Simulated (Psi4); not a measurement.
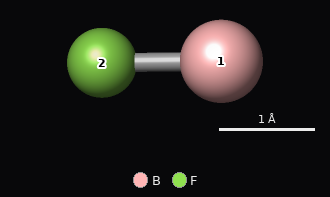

*The structure as given in the input (ball-and-stick view, seen on its broad side; atoms are numbered from 1 in the order of the input).*

Bond lengths as drawn: B–F 1.26 Å.

## Molecular dynamics, with input and output: BF (part 1 of 2)

BF (13768-60-0), SMILES [B]F, computed with wB97X-D/6-31G**, RKS (Psi4 1.11).

The geometry comes from this level: PBE0-D4/def2-TZVP.

Output
```
gradient() will perform analytic gradient computation.

   => Loading Basis Set <=

    Name: 6-31G**
    Role: ORBITAL
    Keyword: BASIS

   => WB97X-D: Empirical Dispersion <=

    Chai and Head-Gordon Dispersion Correction

        s6 =       1.000000

         ---------------------------------------------------------
                                   SCF
                              RKS Reference
                        1 Threads,   1525 MiB Core
         ---------------------------------------------------------

  ==> Geometry <==

    Molecular point group: c1
    Full point group: C_inf_v

    Geometry (in Angstrom), charge = 0, multiplicity = 1:

       Center              X                  Y                   Z               Mass
    ------------   -----------------  -----------------  -----------------  -----------------
         B            0.045152824437     0.009558505378    -0.810959920551    11.009305360000
         F           -0.026165421790    -0.005539018389     0.469939779864    18.998403162730

  Running in c1 symmetry.

  Rotational constants: A = ************  B =      1.46932  C =      1.46932 [cm^-1]
  Rotational constants: A = ************  B =  44049.23428  C =  44049.23428 [MHz]
  Nuclear repulsion =   18.560784178308356

  Charge       = 0
  Multiplicity = 1
  Electrons    = 14
  Nalpha       = 7
  Nbeta        = 7

  ==> Algorithm <==

  SCF Algorithm Type is DF.
  DIIS enabled.
  MOM disabled.
  Fractional occupation disabled.
  Guess Type is SAD.
  Energy threshold   = 1.00e-08
  Density threshold  = 1.00e-08
  Integral threshold = 1.00e-12

  ==> Primary Basis <==

  Basis Set: 6-31G**
    Blend: 6-31G**
    Number of shells: 12
    Number of basis functions: 30
    Number of Cartesian functions: 30
    Spherical Harmonics?: false
    Max angular momentum: 2

  ==> DFT Potential <==

   => LibXC <=

    Version 7.1.2

   => Composite Functional: WB97X-D <=

    wB97X-D Hyb-GGA Exchange-Correlation Functional

    Deriv               =              1
    GGA                 =           TRUE
    Meta                =          FALSE

    Exchange Hybrid     =           TRUE
    MP2 Hybrid          =          FALSE

   => Exchange-Correlation Functionals <=

    1.0000   wB97X-D range-separated functional

   => Exact (HF) Exchange <=

    0.7780            HF,LR [omega = 0.2000]
    0.2220               HF

   => LibXC Density Thresholds  <==

    XC_HYB_GGA_XC_WB97X_D:  1.00E-14

   => Molecular Quadrature <=

    Radial Scheme          =       TREUTLER
    Pruning Scheme         =           NONE
    Nuclear Scheme         =       TREUTLER

    Blocking Scheme        =         OCTREE
    BS radius alpha        =              1
    Pruning alpha          =              1
    Radial Points          =             75
    Spherical Points       =            302
    Total Points           =          42957
    Total Blocks           =            372
    Max Points             =            256
    Max Functions          =             30
    Weights Tolerance      =       1.00E-15

   => Loading Basis Set <=

    Name: (6-31G** AUX)
    Role: JKFIT
    Keyword: DF_BASIS_SCF

  ==> Integral Setup <==

  DFHelper Memory: AOs need 0.004 GiB; user supplied 1.082 GiB.
  SCF_SUBTYPE=INCORE selected. In-core MEM_DF algorithm will be used.
  Using in-core AOs.

  ==> MemDFJK: Density-Fitted J/K Matrices <==

    J tasked:                   Yes
    K tasked:                   Yes
    wK tasked:                  Yes
    Omega:                2.000E-01
    Memory [MiB]:              1107
    Algorithm:                 Core
    Schwarz Cutoff:           1E-12
    Mask sparsity (%):       0.0000
    Fitting Condition:        1E-10

   => Auxiliary Basis Set <=

  Basis Set: (6-31G** AUX)
    Blend: CC-PVDZ-JKFIT
    Number of shells: 48
    Number of basis functions: 162
    Number of Cartesian functions: 162
    Spherical Harmonics?: false
    Max angular momentum: 3

  Cached 100.0% of DFT collocation blocks in 0.036 [GiB].

  Minimum eigenvalue in the overlap matrix is 6.4354391559E-03.
  Reciprocal condition number of the overlap matrix is 1.2912566956E-03.
    Using symmetric orthogonalization.

  ==> Pre-Iterations <==

  SCF Guess: Superposition of Atomic Densities via on-the-fly atomic UHF (no occupation information).

   -------------------------
    Irrep   Nso     Nmo
   -------------------------
     A         30      30
   -------------------------
    Total      30      30
   -------------------------

  ==> Iterations <==

                           Total Energy        Delta E     RMS |[F,P]|

   @DF-RKS iter SAD:  -124.04239981915102   -1.24042e+02   0.00000e+00
   @DF-RKS iter   1:  -124.60164551239629   -5.59246e-01   7.88245e-03 DIIS/ADIIS
   @DF-RKS iter   2:  -124.59826959398409    3.37592e-03   8.93144e-03 DIIS/ADIIS
   @DF-RKS iter   3:  -124.61934782522154   -2.10782e-02   4.93746e-04 DIIS/ADIIS
   @DF-RKS iter   4:  -124.61944276194092   -9.49367e-05   7.01915e-05 DIIS
   @DF-RKS iter   5:  -124.61944616205957   -3.40012e-06   8.46448e-06 DIIS
   @DF-RKS iter   6:  -124.61944624571655   -8.36570e-08   1.19410e-06 DIIS
   @DF-RKS iter   7:  -124.61944624769140   -1.97485e-09   1.77867e-07 DIIS
   @DF-RKS iter   8:  -124.61944624771114   -1.97389e-11   1.23869e-08 DIIS
   @DF-RKS iter   9:  -124.61944624771121   -7.10543e-14   1.20215e-09 DIIS
  Energy and wave function converged.

  ==> Post-Iterations <==

   Electrons on quadrature grid:
      Ntotal   =   14.0000011536 ; deviation = 1.154e-06

    Orbital Energies [Eh]
    ---------------------

    Doubly Occupied:

       1A    -24.901442     2A     -6.953609     3A     -1.380135
       4A     -0.691326     5A     -0.597303     6A     -0.597303
       7A     -0.353060

    Virtual:

       8A      0.054781     9A      0.054781    10A      0.240820
      11A      0.508007    12A      0.508007    13A      0.548243
      14A      0.674867    15A      1.149934    16A      1.247730
      17A      1.247730    18A      1.301121    19A      1.301122
      20A      1.419657    21A      1.419657    22A      1.697414
      23A      1.910327    24A      1.926307    25A      1.926316
      26A      2.423388    27A      2.423388    28A      3.270645
      29A      3.459275    30A      4.182490

    Final Occupation by Irrep:
              A
    DOCC [     7 ]
    NA   [     7 ]
    NB   [     7 ]

  @DF-RKS Final Energy:  -124.61944624771121

   => Energetics <=

    Nuclear Repulsion Energy =             18.5607841783083565
    One-Electron Energy =                -208.4691298611719219
    Two-Electron Energy =                  75.4292531544483182
    DFT Exchange-Correlation Energy =     -10.1403516120384918
    Empirical Dispersion Energy =          -0.0000021072574760
    VV10 Nonlocal Energy =                  0.0000000000000000
    Total Energy =                       -124.6194462477112097

Computation Completed

Properties will be evaluated at   0.000000,   0.000000,   0.000000 [a0]

Properties computed using the SCF density matrix

 Multipole Moments:

 ------------------------------------------------------------------------------------
     Multipole            Electronic (a.u.)      Nuclear  (a.u.)        Total (a.u.)
 ------------------------------------------------------------------------------------

 L = 1.  Multiply by 2.5417464519 to convert [e a0] to [Debye]
 Dipole X            :         -0.0031084           -0.0183770           -0.0214854
 Dipole Y            :         -0.0006580           -0.0038903           -0.0045483
 Dipole Z            :          0.0558275            0.3300566            0.3858841
 Magnitude           :                                                    0.3865086

 ------------------------------------------------------------------------------------

	total time  =          1 seconds =       0.02 minutes

         ------------------------------------------------------------
                                   SCF GRAD
         ------------------------------------------------------------

  ==> Geometry <==

    Molecular point group: c1
    Full point group: C_inf_v

    Geometry (in Angstrom), charge = 0, multiplicity = 1:

       Center              X                  Y                   Z               Mass
    ------------   -----------------  -----------------  -----------------  -----------------
         B            0.045152824437     0.009558505378    -0.810959920551    11.009305360000
         F           -0.026165421790    -0.005539018389     0.469939779864    18.998403162730

  Nuclear repulsion =   18.560784178308356

  ==> Basis Set <==

  Basis Set: 6-31G**
    Blend: 6-31G**
    Number of shells: 12
    Number of basis functions: 30
    Number of Cartesian functions: 30
    Spherical Harmonics?: false
    Max angular momentum: 2

  ==> DFJKGrad: Density-Fitted SCF Gradients <==

    Gradient:                    1
    J tasked:                  Yes
    K tasked:                  Yes
    wK tasked:                 Yes
    Omega:               2.000E-01
    Integrals threads:           1
    Memory [MiB]:             1144
    Schwarz Cutoff:          1E-12
    Fitting Condition:       1E-10

   => Auxiliary Basis Set <=

  Basis Set: (6-31G** AUX)
    Blend: CC-PVDZ-JKFIT
    Number of shells: 48
    Number of basis functions: 162
    Number of Cartesian functions: 162
    Spherical Harmonics?: false
    Max angular momentum: 3

  ==> DFT Potential <==

   => LibXC <=

    Version 7.1.2

   => Composite Functional: WB97X-D <=

    wB97X-D Hyb-GGA Exchange-Correlation Functional

    Deriv               =              1
    GGA                 =           TRUE
    Meta                =          FALSE

    Exchange Hybrid     =           TRUE
    MP2 Hybrid          =          FALSE

   => Exchange-Correlation Functionals <=

    1.0000   wB97X-D range-separated functional

   => Exact (HF) Exchange <=

    0.7780            HF,LR [omega = 0.2000]
    0.2220               HF

   => LibXC Density Thresholds  <==

    XC_HYB_GGA_XC_WB97X_D:  1.00E-14

   => Molecular Quadrature <=

    Radial Scheme          =       TREUTLER
    Pruning Scheme         =           NONE
    Nuclear Scheme         =       TREUTLER

    Blocking Scheme        =         OCTREE
    BS radius alpha        =              1
    Pruning alpha          =              1
    Radial Points          =             75
    Spherical Points       =            302
    Total Points           =          42957
    Total Blocks           =            372
    Max Points             =            256
    Max Functions          =             30
    Weights Tolerance      =       1.00E-15

  -Total Gradient:
     Atom            X                  Y                   Z
    ------   -----------------  -----------------  -----------------
       1        0.000430987490     0.000091236737    -0.007740680641
       2       -0.000434304436    -0.000091938909     0.007800254111

	total time  =          0 seconds =       0.00 minutes
```

Standard output
```
step   0  Epot   -3391.066171  Ekin  0.020296  Etot   -3391.045874 eV  T    78.5 K
step   1  Epot   -3391.065864  Ekin  0.019986  Etot   -3391.045879 eV  T    77.3 K
step   2  Epot   -3391.065581  Ekin  0.019699  Etot   -3391.045882 eV  T    76.2 K
step   3  Epot   -3391.065328  Ekin  0.019442  Etot   -3391.045886 eV  T    75.2 K
step   4  Epot   -3391.065109  Ekin  0.019221  Etot   -3391.045889 eV  T    74.3 K
step   5  Epot   -3391.064929  Ekin  0.019038  Etot   -3391.045891 eV  T    73.6 K
step   6  Epot   -3391.064791  Ekin  0.018899  Etot   -3391.045893 eV  T    73.1 K
step   7  Epot   -3391.064699  Ekin  0.018805  Etot   -3391.045894 eV  T    72.7 K
step   8  Epot   -3391.064653  Ekin  0.018759  Etot   -3391.045894 eV  T    72.6 K
step   9  Epot   -3391.064655  Ekin  0.018761  Etot   -3391.045894 eV  T    72.6 K
step  10  Epot   -3391.064705  Ekin  0.018811  Etot   -3391.045894 eV  T    72.8 K
step  11  Epot   -3391.064802  Ekin  0.018909  Etot   -3391.045892 eV  T    73.1 K
step  12  Epot   -3391.064943  Ekin  0.019052  Etot   -3391.045891 eV  T    73.7 K
step  13  Epot   -3391.065126  Ekin  0.019238  Etot   -3391.045888 eV  T    74.4 K
step  14  Epot   -3391.065348  Ekin  0.019463  Etot   -3391.045885 eV  T    75.3 K
step  15  Epot   -3391.065605  Ekin  0.019723  Etot   -3391.045882 eV  T    76.3 K
step  16  Epot   -3391.065889  Ekin  0.020012  Etot   -3391.045878 eV  T    77.4 K
step  17  Epot   -3391.066198  Ekin  0.020325  Etot   -3391.045873 eV  T    78.6 K
step  18  Epot   -3391.066523  Ekin  0.020655  Etot   -3391.045868 eV  T    79.9 K
step  19  Epot   -3391.066860  Ekin  0.020997  Etot   -3391.045863 eV  T    81.2 K
step  20  Epot   -3391.067201  Ekin  0.021344  Etot   -3391.045857 eV  T    82.6 K
step  21  Epot   -3391.067540  Ekin  0.021689  Etot   -3391.045851 eV  T    83.9 K
step  22  Epot   -3391.067870  Ekin  0.022025  Etot   -3391.045845 eV  T    85.2 K
step  23  Epot   -3391.068185  Ekin  0.022347  Etot   -3391.045839 eV  T    86.4 K
step  24  Epot   -3391.068479  Ekin  0.022647  Etot   -3391.045832 eV  T    87.6 K
step  25  Epot   -3391.068747  Ekin  0.022921  Etot   -3391.045825 eV  T    88.7 K
step  26  Epot   -3391.068982  Ekin  0.023164  Etot   -3391.045819 eV  T    89.6 K
step  27  Epot   -3391.069182  Ekin  0.023370  Etot   -3391.045812 eV  T    90.4 K
step  28  Epot   -3391.069342  Ekin  0.023536  Etot   -3391.045806 eV  T    91.0 K
step  29  Epot   -3391.069458  Ekin  0.023659  Etot   -3391.045799 eV  T    91.5 K
step  30  Epot   -3391.069530  Ekin  0.023737  Etot   -3391.045793 eV  T    91.8 K
step  31  Epot   -3391.069556  Ekin  0.023768  Etot   -3391.045787 eV  T    91.9 K
step  32  Epot   -3391.069534  Ekin  0.023752  Etot   -3391.045782 eV  T    91.9 K
step  33  Epot   -3391.069465  Ekin  0.023689  Etot   -3391.045776 eV  T    91.6 K
step  34  Epot   -3391.069351  Ekin  0.023580  Etot   -3391.045771 eV  T    91.2 K
step  35  Epot   -3391.069193  Ekin  0.023426  Etot   -3391.045767 eV  T    90.6 K
step  36  Epot   -3391.068994  Ekin  0.023231  Etot   -3391.045762 eV  T    89.9 K
step  37  Epot   -3391.068756  Ekin  0.022998  Etot   -3391.045759 eV  T    89.0 K
step  38  Epot   -3391.068485  Ekin  0.022730  Etot   -3391.045755 eV  T    87.9 K
step  39  Epot   -3391.068184  Ekin  0.022432  Etot   -3391.045752 eV  T    86.8 K
step  40  Epot   -3391.067858  Ekin  0.022108  Etot   -3391.045750 eV  T    85.5 K
```

Cost: the Psi4 run behind this (2 atoms in its input) needed 34 s of wall time on one thread of Intel Xeon 6975P-C (Granite Rapids). The host was shared with other jobs, which can slow a run.
